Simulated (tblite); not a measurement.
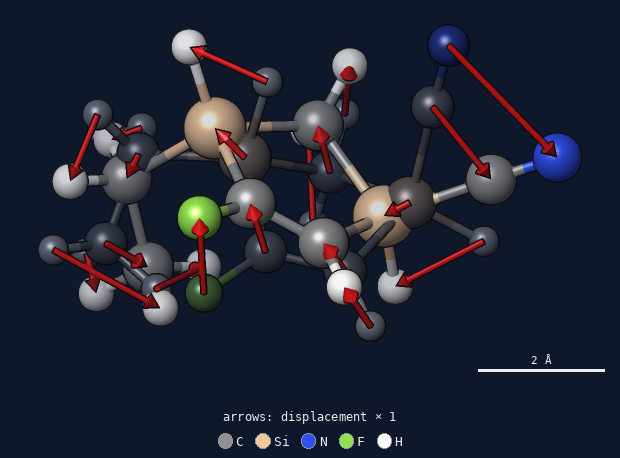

A relaxation of C$_{6}$H$_{10}$FNSi$_{2}$. The starting structure is drawn faded, the final one solid; red arrows show the displacements, at their true length. The two geometries are superimposed by the best rigid fit.

A ball-and-stick model, seen at a tilt.

Theory: GFN2-xTB geometry optimisation, gas phase (tblite). 

What did the optimiser do to the structure, and how much energy did it gain?

After 162 geometry steps the energy has fallen by 24.1 kcal/mol. The N atom moves most after the best rigid fit: 2.64 Å. By element the largest moves are N 2.64 Å, H 1.98 Å, C 1.59 Å, F 1.50 Å, Si 0.70 Å. Some distances before and after: Si–Si 2.726 → 3.054 Å, C–Si 1.842 → 1.903 Å, C–Si 1.820 → 1.876 Å, C–N 1.177 → 1.145 Å. Bond angles that change, for instance: Si–C–Si 92.6° → 106.2°, H–C–H 116.2° → 106.0°, C–Si–H 105.7° → 114.6°. Among other motions, torsion angles change about C–Si by about 60°, C–Si by about 60°, C–C by about 50°.

The GFN2-xTB geometry optimisation behind this (20 atoms in its input) took 3.2 s on one thread of Arm Neoverse N1, with a peak memory of 0.18 GiB. The host was shared with other jobs.
